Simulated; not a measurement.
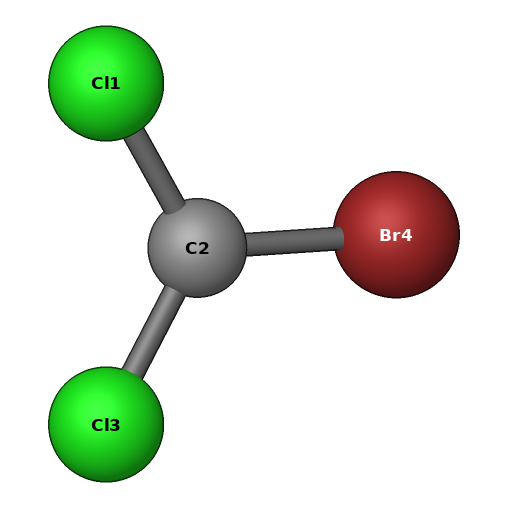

The questions are on Mulliken charges. The species has charge +1 and is a spin singlet. Computed geometry: PBE-D4/def2-SVP optimisation. No frequency run is at hand to confirm it as a minimum. Level of theory: RKS PBE-D4/def2-SVP.

Give the Mulliken charges atom by atom.

```tsv
atom	value (e)
Cl1	0.30
C2	−0.03
Cl3	0.30
Br4	0.43
```

Mulliken values depend strongly on the basis set and can even reverse the polarity of a bond.

The run behind this (4 atoms in its input) took 7 s of wall time on 2 threads of Arm Neoverse V2. The host was shared, so the time is rough. The program was a development build.
